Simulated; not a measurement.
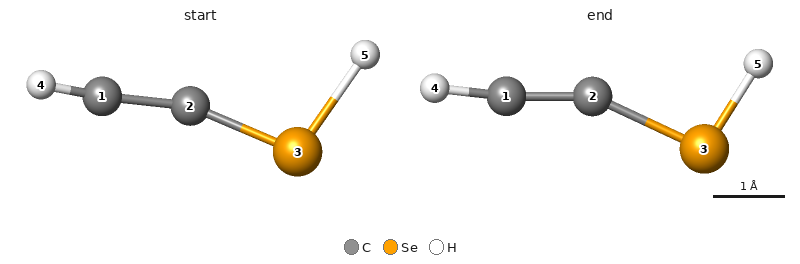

The structure of C₂H₂Se before (left) and after (right) a relaxation, at one scale.

Style: ball-and-stick. Shown face on.

Method: RKS wPBEh/def2-TZVPD.

The input:
```yaml
crystal:
  periodic: [false, false, false]
  atoms:
    - {symbol: C, position_ang: [-0.837354, -1.059077, 0.066705]}
    - {symbol: C, position_ang: [0.145971, -0.248348, -0.019722]}
    - {symbol: Se, position_ang: [1.373857, 0.730060, 0.550175]}
    - {symbol: H, position_ang: [-1.628470, -1.530461, 0.172696]}
    - {symbol: H, position_ang: [1.297424, 2.009681, -0.557658]}
basis:
  gaussian: {orbitals: def2-TZVPD, fitting: {mean_field: def2-universal-jkfit}}
hamiltonian: {xc: {name: wPBEh}}
scf: {lower_state_search: light}
relax: {f_tol: 0.001, max_steps: 2}
output: {forces: true}
```

Command:
```bash
dft run in.yaml --threads 2 --pin off --events-out ev --progress --plain --max-ram 4352MiB
```

> Summarise the run.

The relaxation stopped without meeting its thresholds, so the last structure isn't shown to be converged. The input was poor on purpose: steps. Over 1 geometry step the energy falls by 1.384 eV. Largest force component: 11 eV/Å at the start, 2.6 eV/Å at the end. The largest move after the best rigid fit is that of C2, 0.20 Å. By element the largest moves are C 0.20 Å, H 0.16 Å, Se 0.11 Å. Some distances before and after: Se3–H5 1.694 → 1.446 Å, C1–H4 0.927 → 1.047 Å, C2–Se3 1.670 → 1.756 Å, C1–C2 1.277 → 1.226 Å. Among the angles between lasting bonds that change: C2–Se3–H5 100.7° → 97.0°. Among other motions, groups turn about C2–Se3 by about 35°. Cost: 4.7 s on 2 threads of AMD EPYC 7B13, with other jobs on the host.
